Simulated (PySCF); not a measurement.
## Single-point calculation, with input and output: NaRb

The run: single-point calculation of NaRb. Method and program: RHF/jorge-dzp, mp2 (PySCF 2.14.0).

Some settings of this run were made unusual or wrong on purpose.

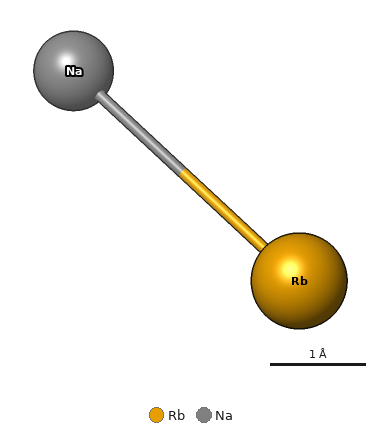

*The structure (ball-and-stick view, seen at an oblique angle). Sticks mark near contacts.*

## The input
```python
from pyscf import gto, scf, mp

mol = gto.M(
    atom='Rb 0 0 0; Na 0 0 3.635',
    basis='jorge-dzp',
    charge=0,
    spin=0,
    symmetry=True,
    verbose=4,
)
mf = scf.RHF(mol)
mf.init_guess = 'chk'
mf.kernel()
mp.MP2(mf, frozen=10).kernel()
mf.dip_moment()
print('orbital energies (hartree):', mf.mo_energy[..., max(0, mol.nelec[1]-3):mol.nelec[0]+3].round(4))
```

Hardware: 1 CPU thread, shared host.

Run as:
```bash
OMP_NUM_THREADS=1 python input.py
```

## Output
```
PySCF version 2.14.0

[INPUT] verbose = 4
[INPUT] num. atoms = 2
[INPUT] num. electrons = 48
[INPUT] charge = 0
[INPUT] spin (= nelec alpha-beta = 2S) = 0
[INPUT] symmetry True subgroup None
[INPUT] Mole.unit = angstrom
[INPUT] Symbol           X                Y                Z      unit          X                Y                Z       unit  Magmom
[INPUT]  1 Rb     0.000000000000   0.000000000000   0.000000000000 AA    0.000000000000   0.000000000000   0.000000000000 Bohr   0.0
[INPUT]  2 Na     0.000000000000   0.000000000000   3.635000000000 AA    0.000000000000   0.000000000000   6.869154462794 Bohr   0.0

nuclear repulsion = 59.250378224055
point group symmetry = Coov
symmetry origin: [0.         0.         1.57418123]
symmetry axis x: [1. 0. 0.]
symmetry axis y: [0. 1. 0.]
symmetry axis z: [0. 0. 1.]
num. orbitals of irrep A1 = 28
num. orbitals of irrep E1x = 13
num. orbitals of irrep E1y = 13
num. orbitals of irrep E2x = 3
num. orbitals of irrep E2y = 3
number of shells = 28
number of NR pGTOs = 138
number of NR cGTOs = 60
basis = jorge-dzp
ecp = {}

******** <class 'pyscf.scf.hf_symm.SymAdaptedRHF'> ********
method = SymAdaptedRHF
initial guess = chk
damping factor = 0
level_shift factor = 0
DIIS = <class 'pyscf.scf.diis.CDIIS'>
diis_start_cycle = 1
diis_space = 8
diis_damp = 0
SCF conv_tol = 1e-09
SCF conv_tol_grad = None
SCF max_cycles = 50
direct_scf = True
direct_scf_tol = 1e-13
Freeze 0 electrons in irreps []
    48 free electrons in irreps A1 E1x E1y E2x E2y
Set gradient conv threshold to 3.16228e-05

Initial guess from minao.
init E= -3095.11522129594
HOMO (A1) = -0.121446356856531  LUMO (A1) = -0.0222725212884827  gap/eV = 2.69866
cycle= 1 E= -3099.90074561851  delta_E= -4.79  |g|= 0.696  |ddm|= 1.65
HOMO (A1) = -0.141325098979241  LUMO (A1) = -0.00452083142798404  gap/eV = 3.72263
cycle= 2 E= -3099.90581733  delta_E= -0.00507  |g|= 0.0677  |ddm|= 0.138
HOMO (A1) = -0.142540774307919  LUMO (A1) = -0.00238101568596663  gap/eV = 3.81394
cycle= 3 E= -3099.90604157762  delta_E= -0.000224  |g|= 0.00578  |ddm|= 0.0584
HOMO (A1) = -0.141786194049757  LUMO (A1) = -0.00198436124874288  gap/eV = 3.80420
cycle= 4 E= -3099.90608174287  delta_E= -4.02e-05  |g|= 0.00195  |ddm|= 0.0229
HOMO (A1) = -0.141580895102298  LUMO (A1) = -0.00173096338702422  gap/eV = 3.80551
cycle= 5 E= -3099.90609219189  delta_E= -1.04e-05  |g|= 0.00056  |ddm|= 0.0159
HOMO (A1) = -0.141448151938906  LUMO (A1) = -0.00171423434645193  gap/eV = 3.80235
cycle= 6 E= -3099.90609289614  delta_E= -7.04e-07  |g|= 9.92e-05  |ddm|= 0.0045
HOMO (A1) = -0.141439755152276  LUMO (A1) = -0.00173148284647989  gap/eV = 3.80166
cycle= 7 E= -3099.90609293897  delta_E= -4.28e-08  |g|= 2.54e-05  |ddm|= 0.00144
HOMO (A1) = -0.141439056478661  LUMO (A1) = -0.00173602452711613  gap/eV = 3.80151
cycle= 8 E= -3099.90609294145  delta_E= -2.48e-09  |g|= 3.1e-06  |ddm|= 0.000482
HOMO (A1) = -0.141439784002281  LUMO (A1) = -0.00173594210666786  gap/eV = 3.80154
cycle= 9 E= -3099.90609294147  delta_E= -1.82e-11  |g|= 5.29e-07  |ddm|= 6.22e-05
```

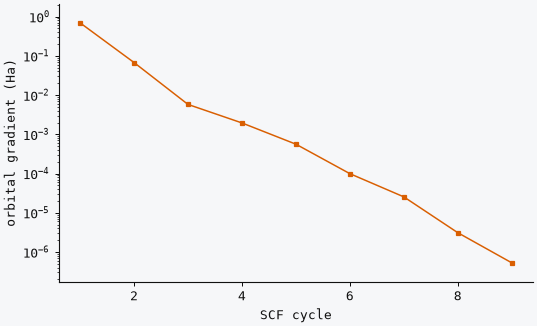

*Convergence of the self-consistent field: orbital gradient against the SCF cycle.*

The residual falls at every step.

```
HOMO (A1) = -0.141439820965294  LUMO (A1) = -0.00173598636422057  gap/eV = 3.80153
Extra cycle  E= -3099.90609294147  delta_E= 1.36e-12  |g|= 2.08e-07  |ddm|= 9.76e-06
converged SCF energy = -3099.90609294147

******** <class 'pyscf.mp.mp2.RMP2'> ********
nocc = 14, nmo = 50
frozen orbitals 10
E(RMP2) = -3100.0409520028  E_corr = -0.134859061335649
E(SCS-RMP2) = -3100.03663299251  E_corr = -0.130540051041051
E_corr(same-spin) = -0.0361047952635311
E_corr(oppo-spin) = -0.0987542660721175
Dipole moment(X, Y, Z, Debye):  0.00000,  0.00000, -4.86337
orbital energies (hartree): [-0.8156 -0.8151 -0.1414 -0.0017  0.0157  0.0157]
```

## What the run reported

```csv
quantity,value
outcome,converged
SCF energy,−3099.906093 hartree
dipole moment,4.86 D
wall time,1.4 s
```

Some settings of this run were drawn to be unusual or wrong. It converged; results that depend on the unusual settings are not reference values.

Hardware: one thread of Arm Neoverse V1. The machine was shared with other jobs.
